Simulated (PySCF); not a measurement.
Run report: C₈H₇Cl, saddle-point search

C₈H₇Cl, computed with PBE0-D3(BJ)/def2-SVP saddle search from the GFN2-xTB point and Hessian, gas phase (PySCF 2.14.0).

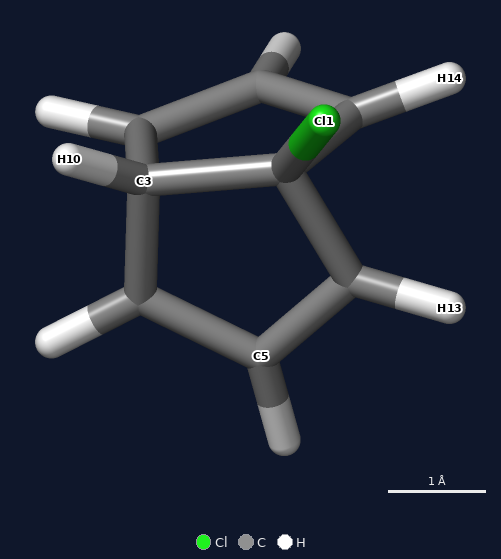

The structure as given in the input (stick view, seen at a tilt; atoms are numbered from 1 in the order of the input).

Input
```
{"job": {"xc": "PBE0", "basis": "def2-SVP", "kind": "refine"}, "charge": 0, "multiplicity": 1}
Cl    -0.694141     2.724611     0.961339
C     -0.367463     1.113180     0.362205
C      1.002067     0.501664     0.588669
C      1.278834    -0.251411    -0.675599
C      0.268033    -0.034216    -1.603739
C     -0.772094     0.675479    -1.008461
C     -1.334848    -0.012850     0.536073
C     -0.654859    -1.163041     0.929200
C      0.715351    -0.940634     0.870928
H      1.764858     1.056688     1.113946
H      2.244211    -0.662249    -0.911954
H      0.218212    -0.489394    -2.576032
H     -1.614854     1.090990    -1.530154
H     -2.396475     0.134982     0.614982
H     -1.115885    -2.121187     1.085618
H      1.459052    -1.622612     1.242976
```

The first line tells a small driver script what to run in PySCF; the rest is the geometry in Å.

Machine: 1 CPU thread, shared host.

Command:
```bash
OMP_NUM_THREADS=1 python <driver script> task.json out
```

What the program printed
```
step      E/eV     max force
  0    -20906.52709   0.8573
  1    -20906.83057   0.4845
  2    -20906.87514   0.1109
  3    -20906.87748   0.0588
  4    -20906.87736   0.0683
  5    -20906.87764   0.0134
```

Trajectory as extended XYZ (Å, eV, eV/Å), 6 frames, from step=0 to step=5
```
16
Properties=species:S:1:pos:R:3:forces:R:3 step=0 energy=-20906.52709
Cl   -0.6941    2.7246    0.9613   -0.0320   0.1250   0.0440
C    -0.3675    1.1132    0.3622   -0.6230  -0.3500  -0.3830
C     1.0021    0.5017    0.5887   -0.0870  -0.7300  -0.3570
C     1.2788   -0.2514   -0.6756    0.0980   0.6700  -0.3470
C     0.2680   -0.0342   -1.6037    0.1120   0.3250  -0.0310
C    -0.7721    0.6755   -1.0085    0.6490   0.4800  -0.2870
C    -1.3348   -0.0129    0.5361    0.2430  -0.0130   0.8220
C    -0.6549   -1.1630    0.9292   -0.0060   0.1800   0.2950
C     0.7154   -0.9406    0.8709   -0.2750   0.2130   0.6770
H     1.7649    1.0567    1.1139    0.3700   0.2270   0.2360
H     2.2442   -0.6622   -0.9120    0.4970  -0.2640  -0.0800
H     0.2182   -0.4894   -2.5760   -0.0430  -0.2990  -0.5040
H    -1.6149    1.0910   -1.5302   -0.5210   0.1920  -0.1840
H    -2.3965    0.1350    0.6150   -0.5630   0.1390  -0.0650
H    -1.1159   -2.1212    1.0856   -0.2370  -0.5360   0.0290
H     1.4591   -1.6226    1.2430    0.4180  -0.3600   0.1350
16
Properties=species:S:1:pos:R:3:forces:R:3 step=1 energy=-20906.83057
Cl   -0.6702    2.7093    0.9631   -0.0440  -0.0040  -0.0170
C    -0.3999    1.0741    0.3330    0.0110  -0.1140  -0.0470
C     0.9980    0.4544    0.5661    0.0380  -0.0440  -0.0050
C     1.3185   -0.1874   -0.7413    0.3500   0.0300  -0.0100
C     0.2927    0.0026   -1.6478    0.1130   0.0620  -0.4670
C    -0.7360    0.7330   -1.0701   -0.2280   0.3480  -0.0810
C    -1.3537   -0.0226    0.6254   -0.3110   0.2440   0.1490
C    -0.6682   -1.1727    0.9895   -0.1810  -0.2960   0.3370
C     0.6956   -0.9494    0.9686    0.2680  -0.0710   0.2170
H     1.7479    1.0525    1.1059   -0.0980  -0.0870  -0.0750
H     2.2746   -0.6672   -0.9514    0.0030   0.0130   0.0020
H     0.2516   -0.4402   -2.6434   -0.0110  -0.0430   0.0070
H    -1.6410    1.0923   -1.5615    0.0370  -0.0200   0.0260
H    -2.4349    0.1212    0.6174    0.0480  -0.0050  -0.0070
H    -1.1380   -2.1399    1.1704    0.0050  -0.0230  -0.0370
H     1.4630   -1.6599    1.2761    0.0000   0.0090   0.0090
16
Properties=species:S:1:pos:R:3:forces:R:3 step=2 energy=-20906.87514
Cl   -0.6706    2.6924    0.9558   -0.0030   0.0150   0.0060
C    -0.4095    1.0493    0.3184   -0.0280  -0.0510  -0.0330
C     0.9930    0.4260    0.5517   -0.0430  -0.0490  -0.0380
C     1.3383   -0.1713   -0.7724   -0.0750   0.0620  -0.0220
C     0.3115    0.0317   -1.6839    0.0220   0.0530   0.0030
C    -0.7252    0.7590   -1.1000    0.1090  -0.0130  -0.0160
C    -1.3678   -0.0271    0.6635    0.0810  -0.0460   0.0590
C    -0.6799   -1.1811    1.0373    0.0060   0.0330   0.0470
C     0.6905   -0.9637    1.0058   -0.0890   0.0470   0.0110
H     1.7278    1.0362    1.0912    0.0150   0.0030   0.0070
H     2.2914   -0.6548   -0.9787    0.0550  -0.0260  -0.0070
H     0.2782   -0.3954   -2.6868   -0.0040  -0.0100  -0.0160
H    -1.6384    1.1022   -1.5820   -0.0400   0.0210  -0.0170
H    -2.4464    0.1139    0.6355   -0.0460   0.0130   0.0010
H    -1.1514   -2.1439    1.2372   -0.0090  -0.0160  -0.0010
H     1.4585   -1.6735    1.3075    0.0470  -0.0370   0.0170
16
Properties=species:S:1:pos:R:3:forces:R:3 step=3 energy=-20906.87748
Cl   -0.6689    2.6883    0.9545   -0.0020  -0.0050  -0.0020
C    -0.4134    1.0416    0.3136    0.0170  -0.0170  -0.0010
C     0.9899    0.4175    0.5467   -0.0130  -0.0020  -0.0050
C     1.3421   -0.1638   -0.7829    0.0350  -0.0280   0.0380
C     0.3177    0.0408   -1.6940   -0.0010   0.0070  -0.0350
C    -0.7204    0.7637   -1.1083   -0.0390   0.0100   0.0100
C    -1.3697   -0.0304    0.6735   -0.0280   0.0230  -0.0190
C    -0.6827   -1.1830    1.0519   -0.0220  -0.0180   0.0210
C     0.6859   -0.9664    1.0181    0.0550  -0.0030  -0.0180
H     1.7227    1.0310    1.0870   -0.0010  -0.0030  -0.0020
H     2.2956   -0.6535   -0.9845   -0.0200   0.0160  -0.0050
H     0.2872   -0.3790   -2.7009    0.0020   0.0060   0.0100
H    -1.6387    1.1034   -1.5871    0.0180  -0.0010  -0.0010
H    -2.4498    0.1114    0.6388    0.0140  -0.0070   0.0100
H    -1.1559   -2.1441    1.2600    0.0050   0.0100   0.0000
H     1.4584   -1.6776    1.3136   -0.0230   0.0130   0.0020
16
Properties=species:S:1:pos:R:3:forces:R:3 step=4 energy=-20906.87736
Cl   -0.6685    2.6853    0.9533    0.0010   0.0000   0.0010
C    -0.4137    1.0384    0.3120   -0.0190   0.0070  -0.0030
C     0.9888    0.4143    0.5449    0.0090  -0.0150  -0.0040
C     1.3428   -0.1647   -0.7850   -0.0420   0.0280  -0.0190
C     0.3197    0.0438   -1.6976   -0.0090  -0.0030   0.0200
C    -0.7224    0.7617   -1.1092    0.0640  -0.0230  -0.0060
C    -1.3713   -0.0319    0.6716    0.0530  -0.0360   0.0220
C    -0.6839   -1.1837    1.0568    0.0050   0.0130  -0.0170
C     0.6856   -0.9686    1.0190   -0.0510   0.0170   0.0050
H     1.7212    1.0280    1.0852    0.0030   0.0020   0.0020
H     2.2969   -0.6489   -0.9907    0.0210  -0.0110   0.0040
H     0.2936   -0.3676   -2.7082   -0.0050  -0.0040   0.0160
H    -1.6357    1.1058   -1.5915   -0.0300   0.0120  -0.0040
H    -2.4504    0.1094    0.6443   -0.0290   0.0130  -0.0070
H    -1.1576   -2.1425    1.2748    0.0070   0.0090  -0.0140
H     1.4549   -1.6788    1.3204    0.0220  -0.0110   0.0020
16
Properties=species:S:1:pos:R:3:forces:R:3 step=5 energy=-20906.87764
Cl   -0.6689    2.6872    0.9540    0.0000   0.0000   0.0000
C    -0.4131    1.0407    0.3133   -0.0020   0.0010   0.0000
C     0.9896    0.4165    0.5462    0.0010  -0.0020  -0.0010
C     1.3423   -0.1642   -0.7833   -0.0050   0.0030   0.0010
C     0.3182    0.0415   -1.6948   -0.0050   0.0010   0.0060
C    -0.7219    0.7620   -1.1077    0.0120  -0.0050  -0.0020
C    -1.3701   -0.0308    0.6713    0.0100  -0.0080   0.0040
C    -0.6830   -1.1831    1.0531   -0.0010   0.0050  -0.0050
C     0.6860   -0.9670    1.0181   -0.0040   0.0040  -0.0010
H     1.7225    1.0297    1.0865    0.0000   0.0000   0.0000
H     2.2961   -0.6509   -0.9871    0.0040  -0.0010  -0.0020
H     0.2885   -0.3768   -2.7020    0.0010   0.0010  -0.0030
H    -1.6373    1.1050   -1.5885   -0.0060   0.0030  -0.0020
H    -2.4497    0.1112    0.6413   -0.0060   0.0020   0.0000
H    -1.1560   -2.1436    1.2628   -0.0010  -0.0010   0.0020
H     1.4567   -1.6775    1.3169    0.0020  -0.0020   0.0020
```

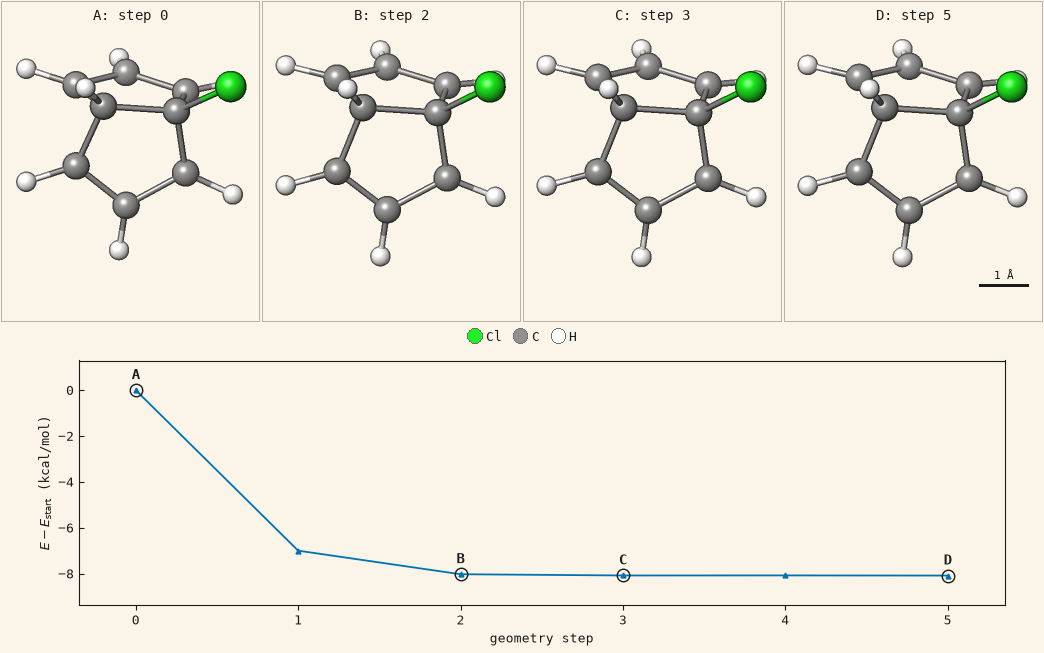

Frames of the saddle-point search (ball-and-stick view, seen at a tilt) above the curves, on which the letters mark them (steps are counted from 0).

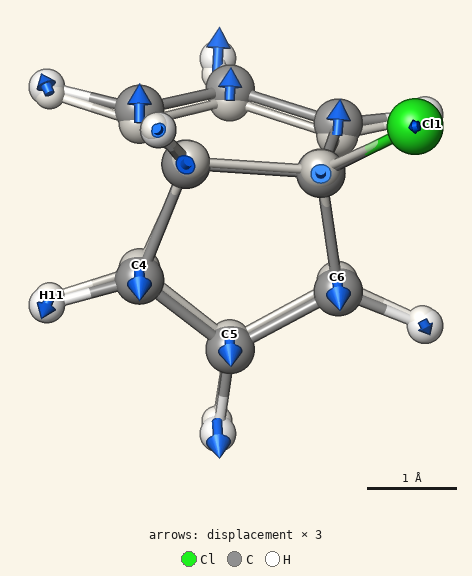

Start (faint) and end (solid) with the displacements as blue arrows, magnified 3 times (ball-and-stick view, seen at a tilt). The two geometries are laid on each other by the best rigid fit. Over 5 geometry steps the energy falls by 8.08 kcal/mol. Largest force component: 0.82 eV/Å at the start, 0.012 eV/Å at the end. The largest moves after the best rigid fit, 0.18 Å, are those of H12 and H15. By element the largest moves are H 0.18 Å, C 0.15 Å, Cl 0.05 Å. Distances before and after: C2–C3 1.517 → 1.553 Å, Cl1–C2 1.750 → 1.785 Å, C3–H10 1.080 → 1.098 Å, C5–H12 1.075 → 1.091 Å. Among the angles that change: C6–C2–C7 73.2° → 87.8°, C2–C3–H10 120.2° → 116.9°, Cl1–C2–C6 122.2° → 119.2°. (Atoms are counted from 1 in the order of the input.)

Results in brief

- outcome: converged
- total energy: −768.313589 hartree
- wall time: 2 min
- peak memory: 0.67 GiB

Hardware used: one thread of Arm Neoverse V1. The machine was shared with other jobs.
